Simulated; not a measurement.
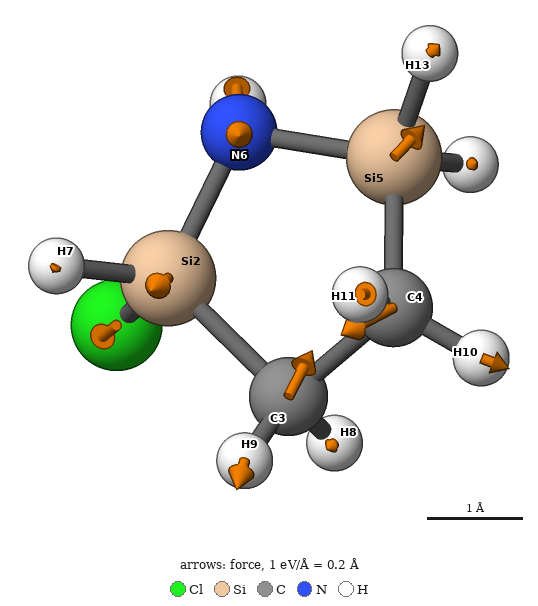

Starting geometry of C2H8ClNSi2 with the computed forces as orange arrows. Style: ball-and-stick. Shown at a tilt.

The run prepares the start of a later molecular dynamics calculation, from a guessed geometry.

Method: RKS PBE/STO-3G.

Input file:
```yaml
crystal:
  periodic: [false, false, false]
  atoms:
    - { symbol: Cl, position_ang: [-0.4903, 3.0085, 0.0444] }
    - { symbol: Si, position_ang: [-0.6542, 1.1189, 0.68] }
    - { symbol: C, position_ang: [-1.1692, -0.0163, -0.7537] }
    - { symbol: C, position_ang: [-0.1896, -1.2607, -0.5934] }
    - { symbol: Si, position_ang: [1.3447, -0.6776, 0.1758] }
    - { symbol: "N", position_ang: [0.9008, 0.6466, 1.2147] }
    - { symbol: H, position_ang: [-1.5642, 1.0348, 1.8214] }
    - { symbol: H, position_ang: [-0.8835, 0.4914, -1.7032] }
    - { symbol: H, position_ang: [-2.1969, -0.2555, -0.6869] }
    - { symbol: H, position_ang: [-0.1046, -1.766, -1.5292] }
    - { symbol: H, position_ang: [-0.7562, -1.9895, 0.1052] }
    - { symbol: H, position_ang: [2.2553, -0.0886, -0.8179] }
    - { symbol: H, position_ang: [1.9706, -1.6875, 0.9741] }
    - { symbol: H, position_ang: [1.5242, 1.4123, 1.0977] }
basis:
  gaussian: { orbitals: STO-3G }
hamiltonian:
  xc: pbe
relax:
  f_tol: 0.02
  max_steps: 40
scf:
  lower_state_search: "off"
output:
  orbitals: {}
```

Run as
```bash
dft run input.yaml --threads 1 --pin off --max-ram 2048MiB --backend cpu --events-out ev --progress --plain --runs-dir out
```

What follows when this structure is relaxed?

Answer. It isn't relaxed: the largest force vector, on C4, is 4.30 eV/Å. The final displacements have little in common with the starting forces (cosine between the two patterns 0.09). The atom that moves furthest after the best rigid fit is H14 (0.77 Å). By element the largest moves are H 0.77 Å, Cl 0.36 Å, Si 0.14 Å, N 0.12 Å, C 0.10 Å. Some distances before and after: Cl1–Si2 2.000 → 2.146 Å, C4–Si5 1.813 → 1.897 Å, C4–H11 1.158 → 1.106 Å, C3–H9 1.057 → 1.106 Å. Bond angles that change, for instance: Si2–N6–H14 108.7° → 121.9°, Si5–N6–H14 110.8° → 121.8°, Si2–N6–Si5 104.8° → 115.3°. The energy falls by 1.101 eV in 7 geometry steps. The largest force component goes from 3.8 to 0.014 eV/Å.

Limits of the set-up: STO-3G is a minimal basis, so the numbers are rough.

The PBE/STO-3G relaxation behind this (14 atoms in its input) took 22 s of wall time on one thread of Arm Neoverse V2, with a peak memory of 0.14 GiB. The host was shared, so the time is rough. The program was a development build.
